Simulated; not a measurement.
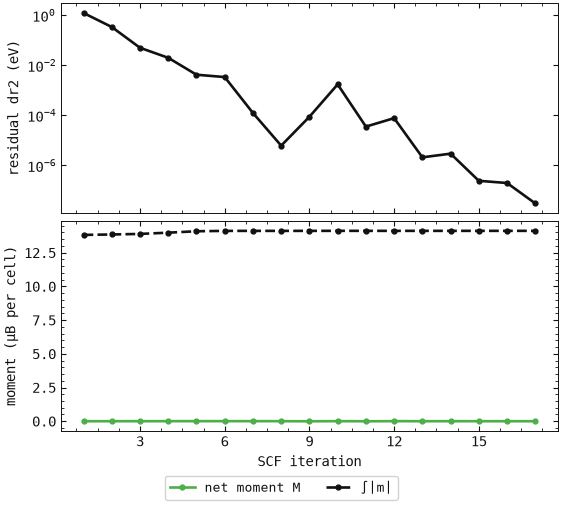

The plot shows the SCF iterations of a calculation: density residual dr2, magnetic moments. dr2 is the charge part; the magnetisation has a residual of its own.

GdS (4 atoms in the cell), run with an electronic-structure code.

```
crystal:
  lattice:
    - [0.0, 2.8003623393, 2.8003623393]
    - [2.8003623393, 0.0, 2.8003623393]
    - [5.6164501479, 5.6164501479, -0.0157254693]
  atoms:
    - { symbol: Gd, position: [0.5, 0.5, 0.25], spin: 7.0 }
    - { symbol: S, position: [3.4e-09, 3.4e-09, -5.1e-09] }
    - { symbol: Gd, position: [0.5, 0.5, 0.75], spin: -7.0 }
    - { symbol: S, position: [-3.4e-09, -3.4e-09, 0.5000000051] }
basis:
  ecutwfc: 420
  ecutrho_ratio: 4
kpoints:
  mp_grid: { grid: [10, 10, 5] }
hamiltonian:
  xc: pbe
  dispersion: d4
scf:
  occupations: { method: methfessel_paxton, width: 0.001 }
  initial_density: { chi_scale: 0.1 }
output:
  forces: true
  stress: true
magnetization:
  spin_polarized: true
```

Command:
```bash
dft run input.yaml --threads 2 --pin off --max-ram 2662MiB --backend cpu --events-out ev --progress --plain --runs-dir out
```

Question: How did this run end?

Answer: It converged, after 17 iterations. The residual falls unevenly and jumps up by a factor of two or more 3 times on the way down, most sharply at step 10 (by a factor of about 20).

Question: How do the moments develop?

Answer: The net moment stays near 0.00 μB per cell. ∫|m| ends at 14.1 μB, so the local moments cancel.

Run time: the run behind this (4 atoms in its input) took 24 s of wall time on 2 threads of Intel Xeon Platinum 8259CL (Skylake/Cascade Lake), with a peak memory of 0.66 GiB. The host was shared with other jobs. The program was a development build.
